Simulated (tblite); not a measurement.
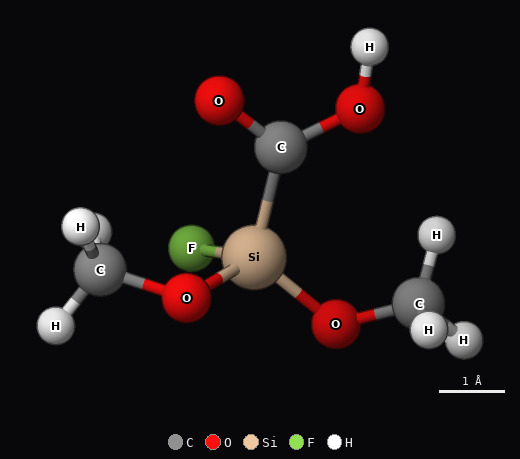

*The starting structure (ball-and-stick view, seen at a tilt).*

# C3H7FO4Si: geometry relaxation (part 1 of 4)

- system: C3H7FO4Si, SMILES CO[Si](F)(OC)C(=O)O
- method: GFN2-xTB geometry optimisation, gas phase (tblite 0.8.0)

It belongs to a series of runs on one base structure; here: H on Si replaced by COOH.

## Output
```
step      E/eV     max force
  0    -892.79451    7.077
  1    -893.35104    6.617
  2    -893.59265    1.852
  3    -893.66172    0.717
  4    -893.73150    0.726
  5    -893.77458    0.804
  6    -893.81458    0.530
  7    -893.83717    0.461
  8    -893.86074    0.535
  9    -893.88272    0.542
 10    -893.90219    0.414
 11    -893.91957    0.389
 12    -893.93697    0.391
 13    -893.95583    0.497
 14    -893.97494    0.448
 15    -893.98726    0.300
 16    -893.99358    0.170
 17    -893.99908    0.148
 18    -894.00314    0.209
 19    -894.00608    0.170
 20    -894.00834    0.100
 21    -894.01013    0.116
 22    -894.01180    0.135
 23    -894.01362    0.102
 24    -894.01558    0.097
 25    -894.01753    0.091
 26    -894.01932    0.088
 27    -894.02091    0.089
 28    -894.02217    0.075
 29    -894.02313    0.071
 30    -894.02405    0.064
 31    -894.02477    0.061
 32    -894.02520    0.046
 33    -894.02550    0.038
 34    -894.02578    0.037
 35    -894.02606    0.035
 36    -894.02629    0.040
 37    -894.02645    0.041
 38    -894.02661    0.031
 39    -894.02680    0.029
 40    -894.02698    0.028
 41    -894.02712    0.025
 42    -894.02723    0.028
 43    -894.02739    0.034
 44    -894.02765    0.046
 45    -894.02806    0.045
 46    -894.02857    0.064
 47    -894.02916    0.087
 48    -894.02995    0.103
 49    -894.03126    0.122
 50    -894.03332    0.165
 51    -894.03606    0.156
 52    -894.03847    0.143
 53    -894.04048    0.098
 54    -894.04039    0.259
 55    -894.04397    0.120
 56    -894.04561    0.095
 57    -894.04761    0.197
 58    -894.04948    0.110
 59    -894.05087    0.079
 60    -894.05267    0.157
 61    -894.05405    0.073
 62    -894.05530    0.074
 63    -894.05679    0.121
 64    -894.05788    0.090
 65    -894.05844    0.057
 66    -894.05932    0.070
 67    -894.06032    0.061
 68    -894.06202    0.059
 69    -894.06258    0.061
 70    -894.06346    0.068
 71    -894.06415    0.069
 72    -894.06505    0.065
 73    -894.06578    0.058
 74    -894.06620    0.046
 75    -894.06651    0.057
 76    -894.06677    0.055
 77    -894.06722    0.041
 78    -894.06749    0.034
 79    -894.06798    0.051
 80    -894.06849    0.057
 81    -894.06938    0.088
 82    -894.07062    0.113
 83    -894.07226    0.106
 84    -894.07384    0.117
 85    -894.07513    0.102
 86    -894.07600    0.087
 87    -894.07652    0.051
 88    -894.07678    0.071
 89    -894.07706    0.039
 90    -894.07735    0.038
 91    -894.07771    0.072
 92    -894.07818    0.086
 93    -894.07869    0.054
 94    -894.07912    0.048
 95    -894.07948    0.052
 96    -894.07994    0.048
 97    -894.08037    0.046
 98    -894.08080    0.041
 99    -894.08130    0.051
100    -894.08191    0.052
101    -894.08255    0.047
102    -894.08310    0.051
103    -894.08357    0.055
104    -894.08410    0.054
105    -894.08478    0.052
106    -894.08558    0.071
107    -894.08620    0.106
108    -894.08720    0.077
109    -894.08808    0.079
110    -894.08928    0.076
111    -894.08972    0.064
112    -894.09020    0.053
113    -894.09055    0.044
114    -894.09077    0.041
115    -894.09105    0.043
116    -894.09145    0.050
117    -894.09204    0.065
118    -894.09268    0.055
119    -894.09309    0.051
120    -894.09328    0.022
121    -894.09338    0.020
122    -894.09345    0.017
123    -894.09350    0.013
124    -894.09353    0.015
125    -894.09355    0.013
126    -894.09357    0.009
```

## Trajectory as extended XYZ (Å, eV, eV/Å), 50 of the 127 frames kept, from step=0 to step=126
```
16
Properties=species:S:1:pos:R:3:forces:R:3 step=0 energy=-892.79451
C     2.4919   -1.0178    0.4193    0.9090   0.1890   0.5040
O     1.3037   -1.0649   -0.3451   -2.1190   0.9220   1.9710
Si   -0.0319   -0.4161    0.5448    0.2220  -4.0230  -0.3680
F     0.2983   -0.7548    2.1503   -0.6820   0.3160  -1.5000
O    -1.4947   -1.1456    0.1699    2.8450   0.8600   1.2230
C    -2.4180   -0.4569   -0.5750   -2.3300  -0.2140  -0.3830
C     0.0845    1.3920    0.3683    3.7820   5.9810   0.0610
O     1.2526    1.9232    0.4553   -3.9990  -2.0470  -0.2800
O    -0.9568    2.2509    0.1654   -0.0230  -0.5540   0.0310
H     2.3072   -0.6443    1.4466    0.3350  -0.2840  -0.6080
H     3.2110   -0.3183   -0.0428   -0.2990  -0.3780  -0.0030
H     2.9350   -2.0250    0.5104   -0.2410   0.3600  -0.2760
H    -2.2203   -0.6305   -1.6320    0.0250   0.4620  -0.1340
H    -3.4146   -0.9308   -0.3687    0.5920   0.2120  -0.0910
H    -2.5435    0.6030   -0.3012    0.3760  -0.3300  -0.3460
H    -0.8121    3.2447    0.0931    0.6060  -1.4710   0.1980
16
Properties=species:S:1:pos:R:3:forces:R:3 step=3 energy=-893.66172
C     2.5054   -1.0138    0.4287   -0.0150   0.0150   0.0460
O     1.2602   -1.0451   -0.2808    0.0680  -0.0860   0.6640
Si   -0.0184   -0.4762    0.5349   -0.2800   0.4650  -0.0790
F     0.2754   -0.7488    2.1082   -0.3980  -0.0150  -0.3150
O    -1.4508   -1.1201    0.1863    0.1580   0.3510  -0.0290
C    -2.4523   -0.4674   -0.5782   -0.0150  -0.1700   0.0350
C     0.1107    1.4633    0.3708    0.6710   0.2130   0.1350
O     1.2337    1.9212    0.4533   -0.6760   0.1900  -0.0770
O    -0.9675    2.2449    0.1642   -0.0590  -0.4550   0.0370
H     2.3210   -0.6512    1.4341    0.3440  -0.0250   0.0940
H     3.2029   -0.3278   -0.0478   -0.1140  -0.0820  -0.2290
H     2.9275   -2.0165    0.4990   -0.1050   0.0150  -0.2570
H    -2.2211   -0.6149   -1.6336   -0.0580   0.2420  -0.0140
H    -3.4091   -0.9343   -0.3661   -0.0440  -0.2250   0.1350
H    -2.5315    0.5914   -0.3135    0.1610  -0.1740  -0.2160
H    -0.7936    3.2042    0.0989    0.3640  -0.2590   0.0700
16
Properties=species:S:1:pos:R:3:forces:R:3 step=5 energy=-893.77458
C     2.5062   -1.0122    0.4341    0.1870  -0.0090   0.1380
O     1.2564   -1.0491   -0.2225   -0.0660  -0.2020  -0.2210
Si   -0.0267   -0.4424    0.5283   -0.2130   0.1350   0.0020
F     0.2408   -0.7495    2.0812   -0.2950  -0.0370   0.3480
O    -1.4449   -1.0931    0.1817    0.1800  -0.0300   0.0410
C    -2.4533   -0.4811   -0.5762   -0.3150   0.0570  -0.1610
C     0.1305    1.4635    0.3796   -0.7360   0.1340  -0.1070
O     1.2198    1.9551    0.4500    0.5400   0.5940   0.0440
O    -0.9761    2.2202    0.1656    0.2850  -0.2670   0.0820
H     2.3503   -0.6538    1.4411    0.3430   0.0280   0.2880
H     3.1933   -0.3350   -0.0668   -0.0740  -0.0040  -0.2130
H     2.9192   -2.0152    0.4776    0.0260  -0.1230  -0.1520
H    -2.2262   -0.5950   -1.6346   -0.0810   0.0020  -0.1040
H    -3.4132   -0.9538   -0.3544    0.1790  -0.1030   0.0540
H    -2.5185    0.5772   -0.3316   -0.0740   0.0480  -0.0750
H    -0.7652    3.1731    0.1053    0.1140  -0.2230   0.0360
16
Properties=species:S:1:pos:R:3:forces:R:3 step=8 energy=-893.86074
C     2.5197   -1.0144    0.4487   -0.0360  -0.0890  -0.1030
O     1.2463   -1.0707   -0.1826    0.0480   0.0230   0.0410
Si   -0.0332   -0.4073    0.5329    0.2200  -0.2910   0.2430
F     0.1695   -0.7510    2.0938   -0.1990   0.0730   0.2390
O    -1.4369   -1.0702    0.1703   -0.0390   0.0330  -0.1800
C    -2.4706   -0.4865   -0.5893    0.1600   0.0800  -0.0270
C     0.1400    1.4872    0.3835    0.5300  -0.0160   0.0710
O     1.2176    2.0348    0.4489   -0.2390   0.0200   0.0000
O    -0.9735    2.1845    0.1722   -0.1340   0.1840  -0.0220
H     2.4198   -0.6560    1.4741    0.1790  -0.0960  -0.1190
H     3.1742   -0.3427   -0.1078   -0.0800  -0.0320  -0.0100
H     2.9167   -2.0268    0.4417    0.1080  -0.0070   0.0190
H    -2.2432   -0.5808   -1.6495   -0.1230  -0.1740  -0.1000
H    -3.4029   -0.9870   -0.3372    0.0400  -0.0250  -0.0360
H    -2.5225    0.5724   -0.3559   -0.2860   0.1100   0.0180
H    -0.7287    3.1237    0.1146   -0.1480   0.2070  -0.0330
16
Properties=species:S:1:pos:R:3:forces:R:3 step=10 energy=-893.90219
C     2.5274   -1.0235    0.4491    0.0100  -0.0810  -0.1420
O     1.2458   -1.0842   -0.1721    0.0470   0.0580   0.4070
Si   -0.0250   -0.4146    0.5566    0.0380   0.0440   0.1370
F     0.1160   -0.7463    2.1319   -0.0910   0.0780  -0.0230
O    -1.4304   -1.0597    0.1515    0.1190   0.2000  -0.1540
C    -2.4736   -0.4796   -0.6018    0.1240  -0.0310   0.0290
C     0.1609    1.4990    0.3873    0.2570  -0.0800   0.1490
O     1.2170    2.0861    0.4503   -0.2020  -0.1980  -0.0120
O    -0.9728    2.1780    0.1757    0.0670   0.0610  -0.0050
H     2.4724   -0.6646    1.4851    0.0040  -0.1570  -0.3410
H     3.1580   -0.3483   -0.1310   -0.0110  -0.0500   0.0460
H     2.9268   -2.0363    0.4252    0.1130   0.0400   0.0390
H    -2.2632   -0.5912   -1.6673   -0.0920  -0.0650   0.0250
H    -3.3893   -1.0045   -0.3325    0.0040   0.0420  -0.0660
H    -2.5521    0.5819   -0.3658   -0.1650  -0.0670  -0.0430
H    -0.7255    3.1167    0.1162   -0.2220   0.2050  -0.0450
16
Properties=species:S:1:pos:R:3:forces:R:3 step=13 energy=-893.95583
C     2.5467   -1.0471    0.4345    0.1330  -0.0260  -0.0050
O     1.2434   -1.1022   -0.0995   -0.1220  -0.1440   0.0950
Si   -0.0151   -0.4029    0.6050   -0.1450   0.3530  -0.0080
F     0.0240   -0.7295    2.1832    0.0150   0.0540   0.0240
O    -1.3994   -1.0160    0.1060    0.1360   0.0620  -0.0270
C    -2.4720   -0.4760   -0.6190   -0.1550  -0.0400  -0.0440
C     0.1936    1.5103    0.4117   -0.4710   0.1540   0.0400
O     1.2168    2.1403    0.4535    0.4250  -0.1790   0.0770
O    -0.9603    2.1709    0.1819    0.0370  -0.0250   0.0470
H     2.5508   -0.6962    1.4633   -0.0290  -0.0040   0.0680
H     3.1376   -0.3615   -0.1653    0.1350   0.0200  -0.1010
H     2.9586   -2.0499    0.4015    0.1310  -0.1220  -0.0820
H    -2.3032   -0.6094   -1.6892    0.0230   0.0550   0.0070
H    -3.3684   -1.0267   -0.3322   -0.0010  -0.0170   0.0220
H    -2.6115    0.5826   -0.3900    0.0450  -0.0820  -0.0700
H    -0.7490    3.1224    0.1130   -0.1580  -0.0620  -0.0410
16
Properties=species:S:1:pos:R:3:forces:R:3 step=15 energy=-893.98726
C     2.5708   -1.0684    0.4221   -0.0140   0.0040   0.0720
O     1.2314   -1.1271   -0.0164   -0.0200  -0.0970  -0.0570
Si   -0.0142   -0.3624    0.6441   -0.0320  -0.0060  -0.0360
F    -0.0567   -0.7100    2.2192    0.0360   0.1160   0.0280
O    -1.3658   -0.9690    0.0631   -0.0250  -0.0270  -0.0340
C    -2.4786   -0.4792   -0.6350   -0.0620  -0.0060  -0.0350
C     0.2074    1.5352    0.4390   -0.1890   0.1080  -0.0120
O     1.2312    2.1682    0.4608    0.2450  -0.1430   0.0970
O    -0.9532    2.1629    0.1903   -0.1040   0.1020   0.0700
H     2.6183   -0.7239    1.4490    0.0760   0.0540   0.1830
H     3.1291   -0.3733   -0.2038    0.0220  -0.0540  -0.0720
H     2.9935   -2.0691    0.3713    0.0250  -0.0470  -0.1460
H    -2.3352   -0.6166   -1.7067    0.0650   0.0320  -0.0600
H    -3.3538   -1.0505   -0.3277    0.0100  -0.0880   0.0880
H    -2.6548    0.5738   -0.4188    0.0750   0.0330  -0.0190
H    -0.7769    3.1183    0.1077   -0.1070   0.0180  -0.0670
16
Properties=species:S:1:pos:R:3:forces:R:3 step=18 energy=-894.00314
C     2.5762   -1.0752    0.4237   -0.0200  -0.0050   0.0380
O     1.2271   -1.1400    0.0014    0.0290   0.0380   0.0420
Si   -0.0165   -0.3533    0.6496    0.0110  -0.0770  -0.0420
F    -0.0650   -0.6890    2.2297    0.0190   0.1140  -0.0390
O    -1.3588   -0.9608    0.0474   -0.0320  -0.0610  -0.0100
C    -2.4833   -0.4806   -0.6416    0.0430  -0.0050  -0.0050
C     0.1992    1.5480    0.4481    0.1310  -0.1010   0.0140
O     1.2493    2.1430    0.4732   -0.2070  -0.0150   0.0260
O    -0.9592    2.1774    0.2006    0.0350   0.0600   0.0570
H     2.6355   -0.7284    1.4547    0.0810  -0.0320  -0.0070
H     3.1307   -0.3831   -0.2153   -0.0860  -0.0630   0.0210
H     3.0064   -2.0758    0.3521   -0.0660   0.0520  -0.0530
H    -2.3360   -0.6169   -1.7145   -0.0090   0.0150  -0.0100
H    -3.3491   -1.0614   -0.3201    0.0430  -0.0270   0.0190
H    -2.6588    0.5734   -0.4267    0.0370   0.0010  -0.0160
H    -0.8051    3.1316    0.0962   -0.0110   0.1060  -0.0360
16
Properties=species:S:1:pos:R:3:forces:R:3 step=21 energy=-894.01013
C     2.5780   -1.0800    0.4291   -0.0010  -0.0100  -0.0380
O     1.2274   -1.1454    0.0187    0.0030   0.0080   0.0460
Si   -0.0187   -0.3547    0.6497   -0.0360   0.0240  -0.0010
F    -0.0758   -0.6642    2.2341    0.0060   0.0740  -0.0130
O    -1.3559   -0.9624    0.0367    0.0410  -0.0590  -0.0100
C    -2.4831   -0.4825   -0.6472    0.0280  -0.0200   0.0120
C     0.1992    1.5465    0.4534   -0.1070   0.0440  -0.0120
O     1.2457    2.1418    0.4835    0.0250   0.0320   0.0150
O    -0.9585    2.1875    0.2128   -0.0180  -0.0060  -0.0050
H     2.6625   -0.7356    1.4602    0.0220  -0.0540  -0.0540
H     3.1196   -0.3944   -0.2236   -0.0230   0.0500   0.0150
H     3.0059   -2.0769    0.3330   -0.0300  -0.0420   0.0240
H    -2.3403   -0.6152   -1.7218   -0.0220  -0.0170   0.0150
H    -3.3394   -1.0725   -0.3136    0.0240   0.0420  -0.0440
H    -2.6583    0.5730   -0.4347    0.0220  -0.0350   0.0130
H    -0.8160    3.1437    0.0881    0.0650  -0.0300   0.0350
16
Properties=species:S:1:pos:R:3:forces:R:3 step=23 energy=-894.01362
C     2.5833   -1.0875    0.4274    0.0060  -0.0190  -0.0320
O     1.2254   -1.1518    0.0522   -0.0280  -0.0290  -0.0280
Si   -0.0213   -0.3464    0.6571    0.0020   0.0460   0.0020
F    -0.1020   -0.6402    2.2413   -0.0080   0.0540   0.0600
O    -1.3450   -0.9584    0.0210    0.0400  -0.0530  -0.0360
C    -2.4808   -0.4863   -0.6524    0.0190  -0.0060  -0.0070
C     0.1999    1.5533    0.4609   -0.0800   0.0600  -0.0190
O     1.2419    2.1568    0.4910    0.0560  -0.0060   0.0150
O    -0.9590    2.1891    0.2207   -0.0860   0.0190  -0.0390
H     2.6977   -0.7504    1.4565    0.0020  -0.0210  -0.0040
H     3.1066   -0.3994   -0.2359    0.0100   0.0670   0.0000
H     3.0074   -2.0839    0.3169   -0.0150  -0.0620   0.0090
H    -2.3521   -0.6162   -1.7286    0.0170  -0.0450  -0.0050
H    -3.3287   -1.0818   -0.3120   -0.0220   0.0220  -0.0220
H    -2.6642    0.5679   -0.4446    0.0330  -0.0070   0.0560
H    -0.8167    3.1440    0.0870    0.0530  -0.0200   0.0490
16
Properties=species:S:1:pos:R:3:forces:R:3 step=26 energy=-894.01932
C     2.5876   -1.0998    0.4213   -0.0060  -0.0100   0.0080
O     1.2203   -1.1604    0.0881   -0.0410  -0.0130  -0.0470
Si   -0.0260   -0.3349    0.6623    0.0260   0.0030   0.0350
F    -0.1246   -0.5883    2.2537   -0.0320   0.0240   0.0460
O    -1.3255   -0.9714   -0.0039    0.0290   0.0220  -0.0410
C    -2.4713   -0.4938   -0.6587   -0.0070  -0.0180  -0.0070
C     0.1869    1.5654    0.4665    0.0470  -0.0410  -0.0110
O     1.2339    2.1630    0.5061   -0.0860   0.0020  -0.0170
O    -0.9706    2.2022    0.2276    0.0160   0.0250  -0.0560
H     2.7392   -0.7750    1.4491   -0.0460   0.0060   0.0440
H     3.0887   -0.3972   -0.2456    0.0260  -0.0210  -0.0120
H     3.0013   -2.1003    0.2966    0.0110   0.0080  -0.0540
H    -2.3611   -0.6245   -1.7366    0.0530  -0.0210  -0.0150
H    -3.3169   -1.0875   -0.3141   -0.0530  -0.0250   0.0290
H    -2.6577    0.5587   -0.4455    0.0690  -0.0040   0.0500
H    -0.8118    3.1528    0.0917   -0.0060   0.0630   0.0500
```

Cost: the GFN2-xTB geometry optimisation behind this (16 atoms in its input) needed 0.94 s of wall time on one thread of Arm Neoverse V1, with a peak memory of 0.18 GiB. The host was shared with other jobs.
